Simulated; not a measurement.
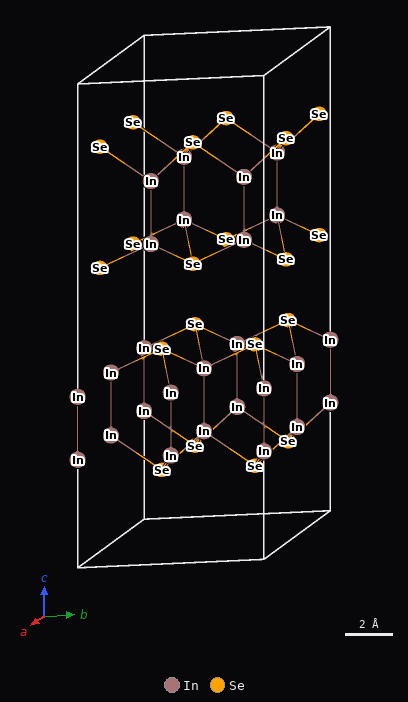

Figure 1. The starting structure (ball-and-stick view of the 2 × 2 repeat of the cell, with the vacuum cut short, seen slightly off an axis). An atom can appear more than once, as a periodic image. Near neighbours in the periodic cell (some may lie outside the picture): In has 1 In at 2.79 Å and 3 Se at 2.66 Å; Se has 3 In at 2.66 Å.

# Run report: InSe, geometry relaxation (part 1 of 3)

InSe (slab, 8 atoms in the cell), computed with DFT PBE+D3(BJ), scalar-relativistic, plane waves, PAW, PAW set soft_1, no spin polarisation.

The input holds or restrains some coordinates. Forces given for the steps count only the free coordinates.

Input
```yaml
crystal:
  lattice:
    - [4.0270578145, 0.0, 0.0]
    - [-2.0135289073, 3.4875343699, 0.0]
    - [0.0, 0.0, 28.2720950647]
  atoms:
    - { symbol: In, position: [0.0, 0.0, 0.3037859661] }
    - { symbol: In, position: [0.0, 0.0, 0.2049554803] }
    - { symbol: Se, position: [0.3333333333, 0.6666666667, 0.3495732919] }
    - { symbol: Se, position: [0.3333333333, 0.6666666667, 0.1591675463] }
    - { symbol: In, position: [0.6666666667, 1.6666666667, 0.6253846942] }
    - { symbol: In, position: [0.6666666667, 1.6666666667, 0.5265502123] }
    - { symbol: Se, position: [0.3333333333, 1.0, 0.6711771529] }
    - { symbol: Se, position: [0.3333333333, 1.0, 0.4807612523] }
basis:
  ecutwfc: 420
kpoints:
  mp_grid: { grid: [9, 9, 1] }
hamiltonian:
  xc: pbe
  pseudopotentials: { kind: paw, paw: { folder: soft_1 } }
  dispersion: d3bj
scf:
  occupations: { method: gaussian, width: 0.05 }
output:
  forces: true
  eigenvalues: true
  write_density: true
  write_potential: true
  elf: true
  volumetric_format: npy
relax:
  adjacent_minimum: "off"
  f_tol: 0.003
  max_steps: 20
  constraints: [{ site: 3 }, { sites: [0, 1, 2, 4, 5, 6, 7], fix: xy }]
efield:
  axis: 3
  dipole_correction: true
  ramp_width: 0.04
```

Run on 1 thread of Arm Neoverse V2, 24 GiB of memory available, shared host.

Launched with:
```bash
dft run input.yaml --threads 1 --pin off --max-ram 3072MiB --backend cpu --events-out ev --progress --plain --runs-dir out
```

What the program printed
```
Engine: dft, aarch64-unknown-linux-gnu
Pseudopotentials: kind: paw
Pseudopotential: In, paw, valence charge 13, recommended cutoff 420 eV (normal), [file]
Pseudopotential: Se, paw, valence charge 16, recommended cutoff 420 eV (normal), [file]
Functional definition: PBE
  parameter kappa = 0.804
  parameter beta = 0.06672455060314922
  exchange = pbe_x(kappa = kappa, mu = beta*pi^2/3)
  correlation = pbe_c(beta = beta)
Crystal: 8 atoms, lattice volume = 397.068 Å³
Basis set: ecut = 420 eV, 7811 PW (Γ), exchange–correlation on 54×54×384 points (8 copies of the dense FFT grid, shifted against one another)
Bands: 70, of which v1, the nominal top of the filled ones, is band 58 counted from 1 (57 counted from 0)
Symmetry: 1 space group operations
Space group: P1 (ITA 1), of the structure as read, at distance tolerance 7.4e-5 Å
k-points: 41 of 81 (time reversal used)
Non-local potential: In, projectors of the file, l = 0: 2, l = 1: 2, l = 2: 2, l = 3: 1
Non-local potential: Se, projectors of the file, l = 0: 2, l = 1: 2, l = 2: 3, l = 3: 1
PAW form: soft (Blöchl's): semilocal exchange-correlation on the pseudo side does not see the compensation charge
PAW one-centre angular grid: In, 590 points (default); XC on 64 Gauss nodes
PAW one-centre angular grid: Se, 590 points (default); XC on 64 Gauss nodes
Initial density: superposition of atomic densities (neutral atoms: chi_scale 0, normalization atom)
Initial wavefunctions: pseudopotential atomic-orbital guess
Functional: x = pbe(κ = 0.804, μ = 0.2195149727645171), c = pbe(β = 0.06672455060314922)
SCF iter   1: F=—  HF=-44275.051366 eV  |F-HF|=—  |Δ(HF+E_count)|=         —  Δρ=2.26e-2  dr2=3.97e0  ethr=3.10e-3  p=-0.000 e·Å  D=-2.04e-6 V/Å  ΔV_dip=0.00 eV  dr2_dipole=8.94e-10  V_vac-E_F(+/−)=5.69/5.69 eV  ⟨swp⟩=7.1  Hψ=12069  notcnv=0  defer=16
efield: sawtooth ramp at fractional position 0.8952 (placed from the atoms, in the widest stretch of the axis that holds none; the zero of the levels goes with the place), width 0.0400; the density the first Hamiltonian is built on has a dipole p = -0.000 e·Å; the dipole correction subtracts the counter field D = -2.04e-6 V/Å, which shifts the + side's vacuum level by +0.00 eV against the − side's; the planar-averaged density in the ramp window peaks in size at 5.1e-6 e/Å³
preconditioner: auto → Resta (q_TF=auto, 2.222 Å⁻¹)  ε∞=2.4  [insulator: Δε(μ)=1.385 eV  Ē_g=13.572 eV  σ=0.050 eV  W_gap=1.00  n_scr=86 (ndim 8)  ℏωp=16.2 eV  f_vac=0.400  D(μ)=0.00/eV (n_scr^D=0)  ε∞_Penn≈2.4  vacuum switching on, ρ_ref=1.3e-2 e/Å³]
SCF iter   2: F=—  HF=-44274.191478 eV  |F-HF|=—  |Δ(HF+E_count)|=   8.60e-1  Δρ=1.11e-2  dr2=6.37e-1  ethr=3.10e-3  p=-0.000 e·Å  D=-1.88e-5 V/Å  ΔV_dip=0.00 eV  dr2_dipole=1.72e-8  V_vac-E_F(+/−)=5.69/5.69 eV  ⟨swp⟩=3.1  Hψ=4177  notcnv=0  defer=300
SCF iter   3: F=—  HF=-44274.131019 eV  |F-HF|=—  |Δ(HF+E_count)|=   6.05e-2  Δρ=5.92e-3  dr2=1.39e-1  ethr=5.49e-4  p=0.000 e·Å  D=1.60e-5 V/Å  ΔV_dip=-0.00 eV  dr2_dipole=7.17e-8  V_vac-E_F(+/−)=5.29/5.29 eV  ⟨swp⟩=3.3  Hψ=4211  notcnv=0  defer=300
SCF iter   4: F=—  HF=-44274.129851 eV  |F-HF|=—  |Δ(HF+E_count)|=   1.17e-3  Δρ=1.20e-3  dr2=6.57e-3  ethr=1.20e-4  p=-0.000 e·Å  D=-8.20e-5 V/Å  ΔV_dip=0.00 eV  dr2_dipole=6.76e-7  V_vac-E_F(+/−)=5.20/5.20 eV  ⟨swp⟩=2.0  Hψ=3386  notcnv=0  defer=300
SCF iter   5: F=—  HF=-44274.132400 eV  |F-HF|=—  |Δ(HF+E_count)|=   2.55e-3  Δρ=4.18e-4  dr2=6.39e-3  ethr=5.66e-6  p=0.000 e·Å  D=2.01e-4 V/Å  ΔV_dip=-0.01 eV  dr2_dipole=5.52e-6  V_vac-E_F(+/−)=5.11/5.12 eV  ⟨swp⟩=2.1  Hψ=4151  notcnv=0  defer=300
SCF iter   6: F=—  HF=-44274.132081 eV  |F-HF|=—  |Δ(HF+E_count)|=   3.19e-4  Δρ=2.65e-4  dr2=1.67e-3  ethr=5.51e-6  p=-0.000 e·Å  D=-1.26e-4 V/Å  ΔV_dip=0.00 eV  dr2_dipole=1.72e-6  V_vac-E_F(+/−)=5.17/5.17 eV  ⟨swp⟩=2.0  Hψ=2941  notcnv=0  defer=300
SCF iter   7: F=—  HF=-44274.132108 eV  |F-HF|=—  |Δ(HF+E_count)|=   2.79e-5  Δρ=1.11e-4  dr2=1.19e-4  ethr=1.44e-6  p=-0.000 e·Å  D=-1.18e-5 V/Å  ΔV_dip=0.00 eV  dr2_dipole=1.53e-9  V_vac-E_F(+/−)=5.15/5.15 eV  ⟨swp⟩=1.6  Hψ=2849  notcnv=0  defer=300
SCF iter   8: F=—  HF=-44274.132237 eV  |F-HF|=—  |Δ(HF+E_count)|=   1.29e-4  Δρ=2.94e-5  dr2=6.82e-6  ethr=1.03e-7  p=-0.000 e·Å  D=-1.05e-4 V/Å  ΔV_dip=0.00 eV  dr2_dipole=1.21e-6  V_vac-E_F(+/−)=5.15/5.15 eV  ⟨swp⟩=2.0  Hψ=3483  notcnv=0  defer=300
SCF iter   9: F=—  HF=-44274.132240 eV  |F-HF|=—  |Δ(HF+E_count)|=   3.04e-6  Δρ=1.26e-5  dr2=3.52e-6  ethr=5.88e-9  p=0.000 e·Å  D=1.47e-4 V/Å  ΔV_dip=-0.00 eV  dr2_dipole=3.03e-6  V_vac-E_F(+/−)=5.15/5.15 eV  ⟨swp⟩=2.0  Hψ=4734  notcnv=0  defer=300
SCF iter  10: F=—  HF=-44274.132240 eV  |F-HF|=—  |Δ(HF+E_count)|=   3.42e-7  Δρ=6.35e-6  dr2=2.48e-7  ethr=3.03e-9  p=-0.000 e·Å  D=-4.02e-5 V/Å  ΔV_dip=0.00 eV  dr2_dipole=1.29e-7  V_vac-E_F(+/−)=5.15/5.15 eV  ⟨swp⟩=2.0  Hψ=2972  notcnv=0  defer=300
SCF iter  11: F=-44274.132240 eV  HF=-44274.132240 eV  |F-HF|=2.73e-8  |Δ(HF+E_count)|=   1.04e-7  Δρ=3.00e-6  dr2=3.11e-8  ethr=1.94e-10  p=-0.000 e·Å  D=-1.27e-5 V/Å  ΔV_dip=0.00 eV  dr2_dipole=3.36e-9  V_vac-E_F(+/−)=5.15/5.15 eV  ⟨swp⟩=18.1  Hψ=22421  notcnv=0
SCF 1 converged in 11 iterations: F = -44274.132240 eV  dr2 = 3.11e-8
  greatest PAW one-centre occupation: 1.000 electrons in one spin orbital (limit 2), on the Se atom at site 2 (counted from 0), in its partial waves of l = 2
relax step   1: F+E_penalty+E_count = -44274.13223980 eV  Δ(F+E_penalty+E_count) = +0.000e0 eV  max|allowed force component| = 5.349e-2 eV/Å  Δτ_max = 0.0000 Å  (11 SCF iters, dr2 threshold 2.25e-7 eV, accepted)
Initial density: handed on by an earlier stage of this run
Initial wavefunctions: those handed on with the density
iter 1 solved again at ethr=6.87e-5 eV; its pass at ethr=3.10e-3 eV (dr2=7.97e-2 eV) is discarded
SCF iter   1: F=—  HF=-44274.141677 eV  |F-HF|=—  |Δ(HF+E_count)|=         —  Δρ=5.78e-3  dr2=7.93e-2  ethr=6.87e-5  p=-0.000 e·Å  D=-4.95e-6 V/Å  ΔV_dip=0.00 eV  dr2_dipole=1.35e-3  V_vac-E_F(+/−)=5.14/5.14 eV  ⟨swp⟩=1.9  Hψ=10864  notcnv=0  defer=298
efield: sawtooth ramp at fractional position 0.8952 (handed on by an earlier solve), width 0.0400; the density the first Hamiltonian is built on has a dipole p = -0.000 e·Å; the dipole correction subtracts the counter field D = -4.95e-6 V/Å, which shifts the + side's vacuum level by +0.00 eV against the − side's; the planar-averaged density in the ramp window peaks in size at 1.1e-5 e/Å³
preconditioner: auto → Resta (q_TF=auto, 2.222 Å⁻¹)  ε∞=2.4  [insulator: Δε(μ)=1.160 eV  Ē_g=13.803 eV  σ=0.050 eV  W_gap=1.00  n_scr=86 (ndim 8)  ℏωp=16.2 eV  f_vac=0.410  D(μ)=0.00/eV (n_scr^D=0)  ε∞_Penn≈2.4  vacuum switching on, ρ_ref=1.4e-2 e/Å³]
SCF iter   2: F=—  HF=-44274.138358 eV  |F-HF|=—  |Δ(HF+E_count)|=   3.32e-3  Δρ=2.91e-3  dr2=2.76e-2  ethr=6.84e-5  p=0.016 e·Å  D=7.51e-3 V/Å  ΔV_dip=-0.21 eV  dr2_dipole=3.52e-3  V_vac-E_F(+/−)=5.00/5.21 eV  ⟨swp⟩=2.0  Hψ=3137  notcnv=0  defer=298
SCF iter   3: F=—  HF=-44274.143036 eV  |F-HF|=—  |Δ(HF+E_count)|=   4.68e-3  Δρ=1.77e-3  dr2=4.82e-2  ethr=2.38e-5  p=-0.021 e·Å  D=-9.59e-3 V/Å  ΔV_dip=0.27 eV  dr2_dipole=1.74e-2  V_vac-E_F(+/−)=5.34/5.07 eV  ⟨swp⟩=2.0  Hψ=3138  notcnv=0  defer=298
SCF iter   4: F=—  HF=-44274.138068 eV  |F-HF|=—  |Δ(HF+E_count)|=   4.97e-3  Δρ=3.18e-4  dr2=1.36e-3  ethr=2.38e-5  p=0.007 e·Å  D=3.17e-3 V/Å  ΔV_dip=-0.09 eV  dr2_dipole=5.92e-4  V_vac-E_F(+/−)=5.10/5.19 eV  ⟨swp⟩=2.0  Hψ=3189  notcnv=0  defer=298
SCF iter   5: F=—  HF=-44274.137961 eV  |F-HF|=—  |Δ(HF+E_count)|=   1.07e-4  Δρ=1.76e-4  dr2=4.30e-4  ethr=1.18e-6  p=0.000 e·Å  D=1.07e-4 V/Å  ΔV_dip=-0.00 eV  dr2_dipole=1.29e-4  V_vac-E_F(+/−)=5.14/5.14 eV  ⟨swp⟩=2.0  Hψ=3376  notcnv=0  defer=308
SCF iter   6: F=—  HF=-44274.137946 eV  |F-HF|=—  |Δ(HF+E_count)|=   1.47e-5  Δρ=1.06e-4  dr2=1.17e-4  ethr=3.71e-7  p=0.003 e·Å  D=1.30e-3 V/Å  ΔV_dip=-0.04 eV  dr2_dipole=1.08e-5  V_vac-E_F(+/−)=5.14/5.17 eV  ⟨swp⟩=1.9  Hψ=3006  notcnv=0  defer=312
SCF iter   7: F=—  HF=-44274.138025 eV  |F-HF|=—  |Δ(HF+E_count)|=   7.90e-5  Δρ=4.79e-5  dr2=9.90e-6  ethr=1.01e-7  p=0.002 e·Å  D=1.07e-3 V/Å  ΔV_dip=-0.03 eV  dr2_dipole=3.56e-7  V_vac-E_F(+/−)=5.14/5.17 eV  ⟨swp⟩=2.0  Hψ=2952  notcnv=0  defer=312
SCF iter   8: F=—  HF=-44274.138029 eV  |F-HF|=—  |Δ(HF+E_count)|=   3.86e-6  Δρ=1.21e-5  dr2=7.33e-7  ethr=8.53e-9  p=0.002 e·Å  D=1.01e-3 V/Å  ΔV_dip=-0.03 eV  dr2_dipole=2.42e-8  V_vac-E_F(+/−)=5.14/5.16 eV  ⟨swp⟩=2.0  Hψ=3528  notcnv=0  defer=312
SCF iter   9: F=-44274.138029 eV  HF=-44274.138029 eV  |F-HF|=2.65e-8  |Δ(HF+E_count)|=   5.53e-7  Δρ=3.32e-6  dr2=6.92e-8  ethr=1.54e-10  p=0.002 e·Å  D=9.92e-4 V/Å  ΔV_dip=-0.03 eV  dr2_dipole=3.44e-12  V_vac-E_F(+/−)=5.14/5.16 eV  ⟨swp⟩=17.6  Hψ=23649  notcnv=0
SCF 2 converged in 9 iterations: F = -44274.138029 eV  dr2 = 6.92e-8
  greatest PAW one-centre occupation: 1.000 electrons in one spin orbital (limit 2), on the Se atom at site 7 (counted from 0), in its partial waves of l = 2
relax step   2: F+E_penalty+E_count = -44274.13802937 eV  Δ(F+E_penalty+E_count) = -5.790e-3 eV  max|allowed force component| = 9.978e-2 eV/Å  Δτ_max = 0.1948 Å  (9 SCF iters, dr2 threshold 1.79e-7 eV, accepted)
SCF iter   1: F=—  HF=-44274.148823 eV  |F-HF|=—  |Δ(HF+E_count)|=         —  Δρ=2.57e-3  dr2=1.50e-2  ethr=1.33e-4  p=0.002 e·Å  D=9.88e-4 V/Å  ΔV_dip=-0.03 eV  dr2_dipole=9.64e-5  V_vac-E_F(+/−)=5.12/5.15 eV  ⟨swp⟩=5.0  Hψ=7154  notcnv=0  defer=307
efield: sawtooth ramp at fractional position 0.8952 (handed on by an earlier solve), width 0.0400; the density the first Hamiltonian is built on has a dipole p = 0.002 e·Å; the dipole correction subtracts the counter field D = 9.88e-4 V/Å, which shifts the + side's vacuum level by -0.03 eV against the − side's; the planar-averaged density in the ramp window peaks in size at 3.2e-6 e/Å³
preconditioner: auto → Resta (q_TF=auto, 2.222 Å⁻¹)  ε∞=2.4  [insulator: Δε(μ)=1.164 eV  Ē_g=13.824 eV  σ=0.050 eV  W_gap=1.00  n_scr=86 (ndim 8)  ℏωp=16.2 eV  f_vac=0.414  D(μ)=0.00/eV (n_scr^D=0)  ε∞_Penn≈2.4  vacuum switching on, ρ_ref=1.4e-2 e/Å³]
SCF iter   2: F=—  HF=-44274.147500 eV  |F-HF|=—  |Δ(HF+E_count)|=   1.32e-3  Δρ=1.32e-3  dr2=4.30e-3  ethr=1.29e-5  p=0.006 e·Å  D=2.88e-3 V/Å  ΔV_dip=-0.08 eV  dr2_dipole=2.56e-4  V_vac-E_F(+/−)=5.08/5.16 eV  ⟨swp⟩=1.7  Hψ=3445  notcnv=0  defer=306
SCF iter   3: F=—  HF=-44274.149141 eV  |F-HF|=—  |Δ(HF+E_count)|=   1.64e-3  Δρ=6.37e-4  dr2=1.26e-2  ethr=3.71e-6  p=-0.013 e·Å  D=-5.75e-3 V/Å  ΔV_dip=0.16 eV  dr2_dipole=5.80e-3  V_vac-E_F(+/−)=5.25/5.09 eV  ⟨swp⟩=2.0  Hψ=4080  notcnv=0  defer=306  recentre
SCF iter   4: F=—  HF=-44274.147471 eV  |F-HF|=—  |Δ(HF+E_count)|=   1.67e-3  Δρ=1.25e-4  dr2=1.55e-4  ethr=3.71e-6  p=0.003 e·Å  D=1.57e-3 V/Å  ΔV_dip=-0.04 eV  dr2_dipole=1.16e-4  V_vac-E_F(+/−)=5.11/5.15 eV  ⟨swp⟩=2.0  Hψ=3138  notcnv=0  defer=306
SCF iter   5: F=—  HF=-44274.147537 eV  |F-HF|=—  |Δ(HF+E_count)|=   6.57e-5  Δρ=7.11e-5  dr2=3.91e-5  ethr=1.34e-7  p=0.001 e·Å  D=2.98e-4 V/Å  ΔV_dip=-0.01 eV  dr2_dipole=8.09e-6  V_vac-E_F(+/−)=5.13/5.14 eV  ⟨swp⟩=2.0  Hψ=3312  notcnv=0  defer=312
SCF iter   6: F=—  HF=-44274.147539 eV  |F-HF|=—  |Δ(HF+E_count)|=   2.32e-6  Δρ=3.98e-5  dr2=2.09e-5  ethr=3.37e-8  p=0.001 e·Å  D=6.15e-4 V/Å  ΔV_dip=-0.02 eV  dr2_dipole=1.63e-6  V_vac-E_F(+/−)=5.13/5.15 eV  ⟨swp⟩=2.0  Hψ=3120  notcnv=0  defer=312
SCF iter   7: F=—  HF=-44274.147539 eV  |F-HF|=—  |Δ(HF+E_count)|=   3.61e-7  Δρ=1.68e-5  dr2=1.02e-6  ethr=1.81e-8  p=0.001 e·Å  D=4.87e-4 V/Å  ΔV_dip=-0.01 eV  dr2_dipole=2.67e-8  V_vac-E_F(+/−)=5.13/5.14 eV  ⟨swp⟩=2.0  Hψ=2936  notcnv=0  defer=312
SCF iter   8: F=-44274.147539 eV  HF=-44274.147539 eV  |F-HF|=6.57e-8  |Δ(HF+E_count)|=   5.04e-7  Δρ=4.73e-6  dr2=9.46e-8  ethr=5.36e-10  p=0.001 e·Å  D=4.99e-4 V/Å  ΔV_dip=-0.01 eV  dr2_dipole=1.47e-10  V_vac-E_F(+/−)=5.13/5.14 eV  ⟨swp⟩=17.4  Hψ=23600  notcnv=0
SCF 3 converged in 8 iterations: F = -44274.147539 eV  dr2 = 9.46e-8
relax step   3: F+E_penalty+E_count = -44274.14753917 eV  Δ(F+E_penalty+E_count) = -9.510e-3 eV  max|allowed force component| = 3.417e-2 eV/Å  Δτ_max = 0.0847 Å  (8 SCF iters, dr2 threshold 6.22e-7 eV, accepted)
```
